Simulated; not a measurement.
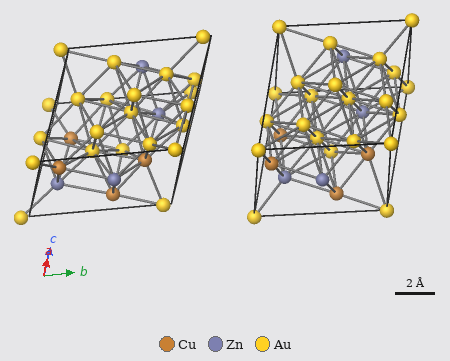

Two geometries of crystalline Zn3Cu4Au13 (a generated structure, set up in P1) (coarse preliminary run), drawn at one scale. One is the start of a relaxation, the other its converged end. Style: ball-and-stick. Shown: the cell of the calculation, reduced to other axes, from a free direction. Lengths and directions refer to the drawn axes.

Theory: DFT PBEsol, scalar-relativistic, plane waves, PAW. Settings: plane-wave cutoff 420 eV; k-point mesh 2 × 2 × 2; occupations gaussian; smearing width 0.1 eV; mesh shifted by (0.5, 0.5, 0.5); no spin polarisation; cell and atoms relaxed; force threshold 0.04 eV/Å; at most 50 steps.

**Which one is relaxed?**

The left one is the relaxed one. Case: elements placed on the bcc lattice with unlike neighbours. The atom that moves furthest relative to the cell is an Au atom (0.62 Å along [1 3 2]). Largest moves by element: Au 0.62 Å, Cu 0.59 Å, Zn 0.45 Å. Cell: a 6.974 → 6.635 Å (−4.8 %), b 6.974 → 7.519 Å (+7.8 %), c 6.974 → 6.637 Å (−4.8 %), α 80.9° → 76.1°, β 80.9° → 87.7°, γ 80.9° → 75.4°. Volume −5.1 %. Near-neighbour distances that change, for instance: Au–Au 3.177 → 4.286 Å, Au–Au 3.182 → 4.267 Å, Au–Zn 3.206 → 4.279 Å, Au–Au 3.166 → 4.239 Å. The space group stays P1 (No. 1). The energy falls by 131 meV per atom in 8 accepted moves (9 points after the start). Largest force component: 1.3 eV/Å at the start, 0.035 eV/Å at the end. The pressure goes from −4.83 to −0.01 GPa. The SCF was repeated once at an unchanged geometry on a basis and grid sized afresh for the cell, which shifted the energy by less than 0.05 meV per atom at most.

Limits of the set-up: the k-point mesh is coarse for a cell with partly filled bands.

The PBEsol cell relaxation behind this (20 atoms in its input) took 97 s of wall time on 4 threads of Intel Xeon 6975P-C (Granite Rapids), with a peak memory of 1.7 GiB. The command was `dft run input.yaml --threads 4 --pin off --max-ram 9216MiB --backend cpu --events-out ev --progress --plain --runs-dir out`. The host was shared, so the time is rough. The program was a development build.
